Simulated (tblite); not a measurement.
## Run report: C$_{2}$H$_{9}$F$_{2}$NO$_{2}$Si$_{2}$, geometry relaxation

System: C$_{2}$H$_{9}$F$_{2}$NO$_{2}$Si$_{2}$, SMILES CO[SiH2]N[Si](F)(F)OC.
Method: GFN2-xTB geometry optimisation, gas phase (tblite 0.8.0).

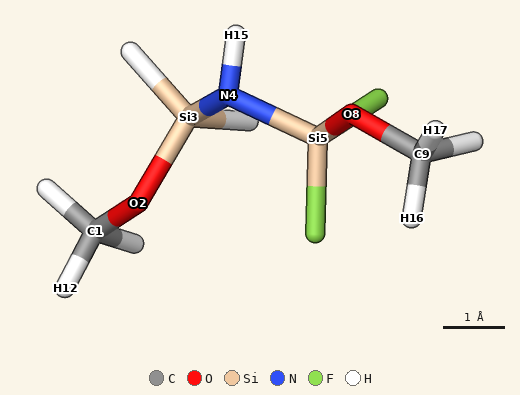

Fig. 1: The starting structure (stick view, seen at a tilt; atoms are numbered from 1 in the order of the input). Bond lengths as drawn: C–H 1.09 to 1.11 Å, C–O 1.40 to 1.42 Å, F–Si 1.60 to 1.61 Å, H–N 1.02 Å, H–Si 1.48 to 1.49 Å, N–Si 1.66 Å and O–Si 1.66 Å.

Input:
```
{"job": {"xc": "GFN2-xTB", "basis": "xTB", "kind": "relax"}, "charge": 0, "multiplicity": 1}
C     -3.546200    -0.483800    -0.081000
O     -2.200800    -0.553900     0.304600
Si    -1.348500     0.844200     0.551300
N      0.164300     0.459200     1.114400
Si     1.201100     0.216700    -0.158400
F      0.710700    -0.940400    -1.146600
F      1.384000     1.598600    -0.956600
O      2.671200    -0.187400     0.492500
C      3.677400    -0.663200    -0.389400
H     -4.165200     0.028400     0.681600
H     -3.663100     0.017700    -1.051300
H     -3.941400    -1.504100    -0.183500
H     -2.021900     1.622900     1.629400
H     -1.340600     1.681000    -0.675000
H      0.536500     1.230100     1.661500
H      3.370000    -1.591600    -0.870100
H      4.570600    -0.865000     0.204500
H      3.933000     0.090900    -1.139600
```

The first line tells a small driver script what to run in tblite; the rest is the geometry in Å.

Machine: 1 CPU thread, shared host.

Run as:
```bash
OMP_NUM_THREADS=1 python <driver script> task.json out
```

Output:
```
step      E/eV     max force
  0    -900.51561    3.845
  1    -900.75615    1.017
  2    -900.79518    0.526
  3    -900.83052    0.541
  4    -900.86647    0.539
  5    -900.89999    0.553
  6    -900.93342    0.389
  7    -900.95955    0.335
  8    -900.98103    0.267
  9    -900.99762    0.269
 10    -901.01101    0.274
 11    -901.02248    0.319
 12    -901.03380    0.355
 13    -901.04752    0.366
 14    -901.06310    0.344
 15    -901.07715    0.271
 16    -901.08834    0.245
 17    -901.09826    0.280
 18    -901.10009    0.801
 19    -901.11276    0.376
 20    -901.11780    0.204
 21    -901.12629    0.267
 22    -901.12919    0.261
 23    -901.13710    0.313
 24    -901.14167    0.155
 25    -901.14544    0.290
 26    -901.15009    0.258
 27    -901.15276    0.248
 28    -901.15613    0.164
 29    -901.15869    0.168
 30    -901.16388    0.182
 31    -901.16731    0.129
 32    -901.16940    0.113
 33    -901.17065    0.093
 34    -901.17175    0.091
 35    -901.17263    0.086
 36    -901.17322    0.052
 37    -901.17367    0.068
 38    -901.17416    0.072
 39    -901.17478    0.060
 40    -901.17538    0.054
 41    -901.17581    0.041
 42    -901.17607    0.034
 43    -901.17607    0.034
 44    -901.17618    0.027
 45    -901.17659    0.032
 46    -901.17669    0.034
 47    -901.17690    0.027
 48    -901.17700    0.027
 49    -901.17717    0.030
 50    -901.17736    0.035
 51    -901.17758    0.035
 52    -901.17778    0.030
 53    -901.17799    0.039
 54    -901.17824    0.036
 55    -901.17849    0.043
 56    -901.17866    0.036
 57    -901.17878    0.021
 58    -901.17890    0.030
 59    -901.17906    0.028
 60    -901.17925    0.033
 61    -901.17942    0.027
 62    -901.17957    0.025
 63    -901.17975    0.028
 64    -901.17999    0.043
 65    -901.18026    0.053
 66    -901.18053    0.042
 67    -901.18077    0.033
 68    -901.18101    0.034
 69    -901.18123    0.033
 70    -901.18139    0.033
 71    -901.18150    0.022
 72    -901.18158    0.023
 73    -901.18166    0.022
 74    -901.18175    0.026
 75    -901.18183    0.023
 76    -901.18189    0.018
 77    -901.18193    0.016
 78    -901.18198    0.017
 79    -901.18204    0.019
 80    -901.18211    0.024
 81    -901.18219    0.024
 82    -901.18227    0.020
 83    -901.18232    0.015
 84    -901.18236    0.011
 85    -901.18239    0.012
 86    -901.18241    0.010
 87    -901.18243    0.011
 88    -901.18246    0.012
 89    -901.18248    0.013
 90    -901.18250    0.015
 91    -901.18253    0.013
 92    -901.18255    0.012
 93    -901.18258    0.012
 94    -901.18260    0.011
 95    -901.18262    0.012
 96    -901.18264    0.015
 97    -901.18268    0.021
 98    -901.18274    0.023
 99    -901.18281    0.020
100    -901.18286    0.017
101    -901.18291    0.016
102    -901.18295    0.018
103    -901.18301    0.019
104    -901.18312    0.028
105    -901.18328    0.035
106    -901.18346    0.031
107    -901.18364    0.029
108    -901.18377    0.022
109    -901.18385    0.020
110    -901.18390    0.016
111    -901.18393    0.012
112    -901.18395    0.010
113    -901.18397    0.010
114    -901.18400    0.011
115    -901.18403    0.014
116    -901.18406    0.015
117    -901.18408    0.014
118    -901.18410    0.011
119    -901.18411    0.008
120    -901.18413    0.010
121    -901.18414    0.007
122    -901.18415    0.008
123    -901.18417    0.009
124    -901.18419    0.013
125    -901.18423    0.016
126    -901.18428    0.015
127    -901.18432    0.009
128    -901.18434    0.012
129    -901.18436    0.012
130    -901.18438    0.011
131    -901.18440    0.008
132    -901.18441    0.008
133    -901.18442    0.008
134    -901.18443    0.008
135    -901.18444    0.005
136    -901.18444    0.004
```

Trajectory as extended XYZ (Å, eV, eV/Å), 12 frames, from step=0 to step=136:
```
18
Properties=species:S:1:pos:R:3:forces:R:3 step=0 energy=-900.51561
C    -3.5462   -0.4838   -0.0810   -0.4000  -0.2810   0.0560
O    -2.2008   -0.5539    0.3046    0.4860   1.1110   0.0500
Si   -1.3485    0.8442    0.5513   -3.7820   0.2440  -0.6470
N     0.1643    0.4592    1.1144    1.3140   0.2940   1.7680
Si    1.2011    0.2167   -0.1584    2.6790  -1.1200  -0.2220
F     0.7107   -0.9404   -1.1466    0.1420   0.4650  -0.0150
F     1.3840    1.5986   -0.9566    0.0250  -0.2440  -0.3960
O     2.6712   -0.1874    0.4925   -1.0880   0.1550  -1.2580
C     3.6774   -0.6632   -0.3894    0.3060   0.0870   0.3660
H    -4.1652    0.0284    0.6816    0.3930  -0.0400  -0.3590
H    -3.6631    0.0177   -1.0513    0.0450   0.0290   0.3040
H    -3.9414   -1.5041   -0.1835    0.2490   0.1310   0.0500
H    -2.0219    1.6229    1.6294    0.2670  -0.1700  -0.2600
H    -1.3406    1.6810   -0.6750   -0.1260  -0.2130   0.2130
H     0.5365    1.2301    1.6615   -0.1950  -0.4690   0.2970
H     3.3700   -1.5916   -0.8701   -0.0830   0.1070  -0.0690
H     4.5706   -0.8650    0.2045   -0.0740   0.0320   0.0890
H     3.9330    0.0909   -1.1396   -0.1570  -0.1180   0.0320
18
Properties=species:S:1:pos:R:3:forces:R:3 step=12 energy=-901.03380
C    -3.5554   -0.4976   -0.0824   -0.0870  -0.0780   0.0000
O    -2.2162   -0.4510    0.3154    0.0060   0.0650   0.0480
Si   -1.4702    0.9551    0.5823    0.0120   0.0510  -0.0770
N     0.1471    0.5733    1.0776    0.0230   0.1390  -0.0030
Si    1.2675    0.2206   -0.1504   -0.0690   0.0380  -0.0790
F     0.7277   -0.8527   -1.2031   -0.0520  -0.0320   0.1050
F     1.4531    1.4539   -1.1700    0.0520   0.0190   0.0320
O     2.6868   -0.2300    0.4417   -0.0640   0.0240  -0.0400
C     3.7322   -0.6816   -0.3850    0.1890  -0.0660  -0.0510
H    -4.1863   -0.0021    0.6544   -0.0750   0.0700   0.0360
H    -3.7043   -0.0146   -1.0481    0.0510   0.0830  -0.0310
H    -3.8620   -1.5338   -0.1657    0.0350  -0.2410   0.0200
H    -2.0729    1.6890    1.6964    0.0400   0.0270   0.0030
H    -1.4805    1.7149   -0.6690   -0.0280   0.1230   0.0830
H     0.4636    1.0732    1.8950    0.0500  -0.2770  -0.2170
H     3.4616   -1.6021   -0.8952   -0.1430  -0.1090  -0.0350
H     4.6017   -0.8710    0.2313    0.1270  -0.0100   0.2730
H     3.9977    0.0568   -1.1368   -0.0680   0.1730  -0.0660
18
Properties=species:S:1:pos:R:3:forces:R:3 step=24 energy=-901.14167
C    -3.5682   -0.5328   -0.0643   -0.0660  -0.0040  -0.0180
O    -2.2580   -0.3196    0.3774   -0.0640  -0.0510  -0.0340
Si   -1.5097    1.0933    0.6001    0.0280  -0.0500   0.0220
N     0.1517    0.7319    0.9248    0.0650  -0.0490   0.0180
Si    1.2603    0.2269   -0.2502    0.0460   0.0020  -0.0910
F     0.6535   -0.8896   -1.2200    0.0230  -0.0430  -0.0800
F     1.5496    1.3975   -1.3066   -0.0640   0.0500  -0.0960
O     2.6545   -0.2420    0.3944    0.0280  -0.0600  -0.0900
C     3.7721   -0.6847   -0.3517    0.0080  -0.0230  -0.0090
H    -4.2903   -0.0900    0.6267    0.0380   0.0050   0.0290
H    -3.7259   -0.0884   -1.0499    0.0350  -0.0100   0.0090
H    -3.7474   -1.6071   -0.1248    0.0790   0.0100   0.0200
H    -2.0245    1.7860    1.7749    0.0150   0.0490   0.1280
H    -1.5918    1.9214   -0.5908    0.0260   0.0940  -0.1210
H     0.4595    0.7096    1.8772   -0.0330   0.0070   0.0920
H     3.5399   -1.6129   -0.8792   -0.0270   0.0130   0.0920
H     4.5913   -0.8545    0.3476   -0.0680   0.0180   0.0040
H     4.0745    0.0554   -1.0971   -0.0700   0.0420   0.1230
18
Properties=species:S:1:pos:R:3:forces:R:3 step=37 energy=-901.17367
C    -3.5542   -0.5407   -0.0515   -0.0010   0.0020  -0.0020
O    -2.2602   -0.2470    0.3832    0.0270   0.0050  -0.0150
Si   -1.4948    1.1548    0.6096    0.0150   0.0060   0.0230
N     0.1617    0.7275    0.8738    0.0090  -0.0150  -0.0340
Si    1.2214    0.2190   -0.3446    0.0060  -0.0190  -0.0110
F     0.6610   -0.9124   -1.3300   -0.0220   0.0030  -0.0180
F     1.4736    1.3885   -1.4119   -0.0180  -0.0130   0.0130
O     2.5820   -0.2559    0.3576    0.0010   0.0160   0.0040
C     3.7517   -0.6785   -0.3013    0.0020   0.0040  -0.0240
H    -4.2990   -0.1312    0.6344    0.0070   0.0170   0.0230
H    -3.7316   -0.1282   -1.0462   -0.0070   0.0100  -0.0130
H    -3.6548   -1.6255   -0.0883   -0.0130  -0.0150  -0.0030
H    -1.9161    1.8141    1.8468   -0.0310   0.0060  -0.0190
H    -1.5680    2.0267   -0.5588   -0.0150  -0.0120   0.0230
H     0.4484    0.5553    1.8195    0.0160   0.0000   0.0210
H     3.5712   -1.6117   -0.8352   -0.0060  -0.0450   0.0160
H     4.5248   -0.8279    0.4515   -0.0250   0.0120   0.0150
H     4.0742    0.0736   -1.0204    0.0560   0.0390   0.0000
18
Properties=species:S:1:pos:R:3:forces:R:3 step=49 energy=-901.17717
C    -3.5512   -0.5369   -0.0505   -0.0020   0.0040   0.0030
O    -2.2479   -0.2563    0.3674   -0.0220   0.0100  -0.0110
Si   -1.4926    1.1478    0.6142    0.0050  -0.0130  -0.0190
N     0.1617    0.7126    0.8713    0.0100   0.0050   0.0020
Si    1.2140    0.2140   -0.3578    0.0090  -0.0100   0.0080
F     0.6501   -0.9155   -1.3430   -0.0020   0.0080  -0.0030
F     1.4489    1.3913   -1.4199   -0.0090  -0.0140  -0.0020
O     2.5790   -0.2475    0.3433    0.0180   0.0010  -0.0200
C     3.7564   -0.6767   -0.2976    0.0050   0.0020  -0.0020
H    -4.2819   -0.1185    0.6465    0.0170  -0.0100   0.0030
H    -3.7389   -0.1199   -1.0427    0.0070  -0.0100   0.0160
H    -3.6621   -1.6217   -0.0870   -0.0200   0.0220  -0.0030
H    -1.9295    1.8105    1.8430   -0.0120  -0.0130   0.0120
H    -1.5683    2.0261   -0.5475   -0.0130   0.0120  -0.0090
H     0.4595    0.5568    1.8167    0.0160  -0.0050  -0.0020
H     3.5809   -1.6148   -0.8271    0.0050   0.0140   0.0110
H     4.5152   -0.8252    0.4705   -0.0230   0.0060   0.0020
H     4.0980    0.0742   -1.0116    0.0100  -0.0110   0.0130
18
Properties=species:S:1:pos:R:3:forces:R:3 step=61 energy=-901.17942
C    -3.5612   -0.5285   -0.0460    0.0040   0.0090   0.0000
O    -2.2452   -0.2665    0.3425    0.0050  -0.0030  -0.0070
Si   -1.4917    1.1356    0.6083   -0.0060   0.0030   0.0090
N     0.1690    0.7178    0.8599   -0.0110  -0.0150  -0.0150
Si    1.2147    0.2134   -0.3745    0.0050   0.0000   0.0030
F     0.6394   -0.9239   -1.3443    0.0260   0.0050   0.0050
F     1.4301    1.3839   -1.4480   -0.0010  -0.0160   0.0030
O     2.5859   -0.2316    0.3241    0.0050  -0.0020  -0.0250
C     3.7731   -0.6733   -0.2884    0.0030   0.0000   0.0040
H    -4.2701   -0.1015    0.6675    0.0090  -0.0100   0.0150
H    -3.7638   -0.1034   -1.0311   -0.0040  -0.0140  -0.0080
H    -3.6891   -1.6110   -0.0836   -0.0150   0.0170  -0.0060
H    -1.9437    1.7653    1.8496    0.0140   0.0040   0.0120
H    -1.5863    2.0350   -0.5371    0.0080  -0.0010   0.0030
H     0.4706    0.5571    1.8038    0.0000   0.0050  -0.0200
H     3.6053   -1.6122   -0.8185   -0.0150   0.0080   0.0040
H     4.5103   -0.8260    0.4993   -0.0060   0.0010   0.0140
H     4.1439    0.0701   -0.9955   -0.0220   0.0090   0.0080
18
Properties=species:S:1:pos:R:3:forces:R:3 step=74 energy=-901.18175
C    -3.5780   -0.5149   -0.0403   -0.0060   0.0050   0.0000
O    -2.2429   -0.2760    0.2942   -0.0070   0.0000   0.0050
Si   -1.4925    1.1191    0.6041   -0.0090  -0.0020  -0.0050
N     0.1675    0.6944    0.8287   -0.0020   0.0040   0.0020
Si    1.2164    0.2033   -0.4063    0.0050  -0.0040  -0.0040
F     0.6755   -0.9577   -1.3651   -0.0010  -0.0180  -0.0060
F     1.4113    1.3632   -1.4936    0.0030   0.0100  -0.0110
O     2.5870   -0.2043    0.3127    0.0080   0.0000   0.0250
C     3.7829   -0.6606   -0.2663    0.0140  -0.0050  -0.0070
H    -4.2468   -0.0803    0.7061   -0.0130  -0.0090   0.0030
H    -3.8144   -0.0813   -1.0142   -0.0050  -0.0020  -0.0020
H    -3.7295   -1.5942   -0.0794    0.0070   0.0090   0.0010
H    -1.9267    1.7076    1.8722   -0.0040   0.0020   0.0000
H    -1.6021    2.0530   -0.5121    0.0010   0.0100   0.0030
H     0.4926    0.5678    1.7693   -0.0030  -0.0040   0.0060
H     3.6165   -1.5956   -0.8025   -0.0010  -0.0110  -0.0090
H     4.4952   -0.8235    0.5417    0.0080  -0.0010   0.0080
H     4.1794    0.0805   -0.9609    0.0050   0.0140  -0.0090
18
Properties=species:S:1:pos:R:3:forces:R:3 step=86 energy=-901.18241
C    -3.5914   -0.5106   -0.0375   -0.0040   0.0030  -0.0020
O    -2.2548   -0.2677    0.2867    0.0030  -0.0090  -0.0040
Si   -1.4952    1.1208    0.6016    0.0030  -0.0040   0.0000
N     0.1650    0.6878    0.8164    0.0050  -0.0040   0.0020
Si    1.2228    0.1962   -0.4118    0.0020  -0.0040   0.0010
F     0.6986   -0.9780   -1.3649   -0.0020  -0.0010   0.0050
F     1.4118    1.3506   -1.5070    0.0020  -0.0060   0.0040
O     2.5945   -0.1986    0.3151    0.0030   0.0010  -0.0080
C     3.7922   -0.6563   -0.2624   -0.0020   0.0030  -0.0010
H    -4.2576   -0.0844    0.7162   -0.0020  -0.0010   0.0060
H    -3.8383   -0.0741   -1.0074   -0.0040   0.0030  -0.0050
H    -3.7374   -1.5904   -0.0807    0.0040   0.0020  -0.0010
H    -1.9244    1.6968    1.8771    0.0030   0.0080   0.0060
H    -1.6046    2.0700   -0.5014   -0.0010   0.0020  -0.0080
H     0.4909    0.5638    1.7573   -0.0050  -0.0040   0.0050
H     3.6253   -1.5890   -0.8034    0.0010   0.0060   0.0000
H     4.5022   -0.8244    0.5471   -0.0060   0.0040  -0.0020
H     4.1918    0.0879   -0.9527    0.0020  -0.0010   0.0010
18
Properties=species:S:1:pos:R:3:forces:R:3 step=98 energy=-901.18274
C    -3.6006   -0.5046   -0.0367    0.0000   0.0010  -0.0010
O    -2.2610   -0.2639    0.2751    0.0220  -0.0050   0.0060
Si   -1.4944    1.1189    0.5970    0.0100   0.0080   0.0010
N     0.1639    0.6773    0.8136   -0.0040   0.0000   0.0000
Si    1.2247    0.1869   -0.4127   -0.0100   0.0010   0.0050
F     0.7025   -0.9979   -1.3541    0.0100   0.0010   0.0010
F     1.4061    1.3350   -1.5153   -0.0060  -0.0060   0.0010
O     2.6017   -0.1909    0.3131   -0.0140   0.0000   0.0030
C     3.8008   -0.6479   -0.2608   -0.0070   0.0010  -0.0020
H    -4.2579   -0.0867    0.7287   -0.0140   0.0030   0.0120
H    -3.8597   -0.0598   -0.9993   -0.0020   0.0140  -0.0130
H    -3.7452   -1.5838   -0.0891   -0.0020  -0.0110   0.0010
H    -1.9149    1.6957    1.8759   -0.0050  -0.0020  -0.0020
H    -1.6044    2.0735   -0.5020    0.0090  -0.0060  -0.0020
H     0.4845    0.5483    1.7560    0.0000  -0.0020  -0.0060
H     3.6346   -1.5777   -0.8065    0.0050  -0.0040  -0.0010
H     4.5059   -0.8200    0.5520    0.0030   0.0010  -0.0040
H     4.2045    0.0982   -0.9465    0.0040   0.0050   0.0010
18
Properties=species:S:1:pos:R:3:forces:R:3 step=111 energy=-901.18393
C    -3.6222   -0.4787   -0.0310    0.0060   0.0040   0.0040
O    -2.2744   -0.2551    0.2598    0.0030  -0.0080   0.0080
Si   -1.4851    1.1156    0.5811   -0.0060  -0.0020   0.0000
N     0.1624    0.6458    0.8184   -0.0060  -0.0080  -0.0010
Si    1.2210    0.1451   -0.4051    0.0020  -0.0010   0.0010
F     0.7335   -1.0793   -1.3148   -0.0040  -0.0050  -0.0020
F     1.3534    1.2712   -1.5356    0.0060   0.0020  -0.0020
O     2.6120   -0.1838    0.3172    0.0050   0.0020   0.0060
C     3.8198   -0.6133   -0.2600   -0.0020   0.0040  -0.0020
H    -4.2584   -0.1018    0.7734   -0.0030   0.0000  -0.0010
H    -3.9062    0.0174   -0.9614    0.0030   0.0010   0.0010
H    -3.7692   -1.5543   -0.1354   -0.0030   0.0080  -0.0030
H    -1.9085    1.7095    1.8512   -0.0040   0.0020  -0.0050
H    -1.5568    2.0590   -0.5297   -0.0040   0.0010   0.0040
H     0.4596    0.4745    1.7617    0.0040   0.0000  -0.0030
H     3.6703   -1.5325   -0.8281    0.0030   0.0010   0.0040
H     4.5238   -0.7937    0.5523   -0.0040   0.0010  -0.0070
H     4.2161    0.1547   -0.9258    0.0040  -0.0010  -0.0010
18
Properties=species:S:1:pos:R:3:forces:R:3 step=123 energy=-901.18417
C    -3.6251   -0.4726   -0.0291   -0.0030   0.0010   0.0000
O    -2.2766   -0.2599    0.2656   -0.0020  -0.0030   0.0060
Si   -1.4852    1.1111    0.5802    0.0030  -0.0020   0.0000
N     0.1599    0.6332    0.8180    0.0020   0.0040  -0.0010
Si    1.2213    0.1364   -0.4048    0.0000   0.0000   0.0010
F     0.7378   -1.0940   -1.3092    0.0040   0.0070   0.0030
F     1.3508    1.2592   -1.5394   -0.0020  -0.0050   0.0040
O     2.6149   -0.1808    0.3181   -0.0050   0.0000   0.0000
C     3.8236   -0.6060   -0.2603   -0.0010   0.0010   0.0000
H    -4.2603   -0.1026    0.7794    0.0000   0.0040  -0.0050
H    -3.9046    0.0370   -0.9536   -0.0050  -0.0040   0.0030
H    -3.7783   -1.5459   -0.1465   -0.0020   0.0030  -0.0080
H    -1.9128    1.7141    1.8443    0.0060  -0.0020   0.0050
H    -1.5551    2.0526   -0.5323   -0.0020  -0.0040  -0.0030
H     0.4584    0.4650    1.7614    0.0010   0.0020  -0.0030
H     3.6760   -1.5244   -0.8300    0.0050  -0.0030   0.0000
H     4.5281   -0.7863    0.5511    0.0010  -0.0010   0.0010
H     4.2184    0.1641   -0.9244    0.0000   0.0020  -0.0040
18
Properties=species:S:1:pos:R:3:forces:R:3 step=136 energy=-901.18444
C    -3.6369   -0.4617   -0.0279   -0.0020  -0.0010  -0.0010
O    -2.2876   -0.2675    0.2776   -0.0020   0.0030   0.0000
Si   -1.4851    1.1002    0.5803    0.0020  -0.0010   0.0000
N     0.1597    0.6209    0.8156   -0.0010  -0.0020   0.0010
Si    1.2242    0.1243   -0.4044   -0.0020  -0.0010   0.0010
F     0.7506   -1.1162   -1.2998   -0.0010   0.0020  -0.0010
F     1.3441    1.2404   -1.5464   -0.0010  -0.0020   0.0010
O     2.6207   -0.1784    0.3192    0.0000   0.0000  -0.0020
C     3.8322   -0.5950   -0.2598    0.0000   0.0000   0.0000
H    -4.2717   -0.1019    0.7853   -0.0010  -0.0020  -0.0010
H    -3.9089    0.0694   -0.9425    0.0000  -0.0010   0.0000
H    -3.7997   -1.5306   -0.1692    0.0000   0.0010   0.0010
H    -1.9012    1.7130    1.8439    0.0000   0.0000  -0.0020
H    -1.5596    2.0318   -0.5405    0.0030   0.0000   0.0030
H     0.4596    0.4581    1.7595    0.0010   0.0010   0.0000
H     3.6914   -1.5138   -0.8305    0.0020  -0.0010   0.0010
H     4.5381   -0.7715    0.5513    0.0010   0.0010   0.0010
H     4.2213    0.1787   -0.9233    0.0010   0.0000  -0.0020
```

Results in brief:

- outcome: converged
- total energy: −901.1844 eV
- wall time: 0.91 s
- peak memory: 0.2 GiB

Hardware: one thread of Arm Neoverse V2. The machine was shared with other jobs.
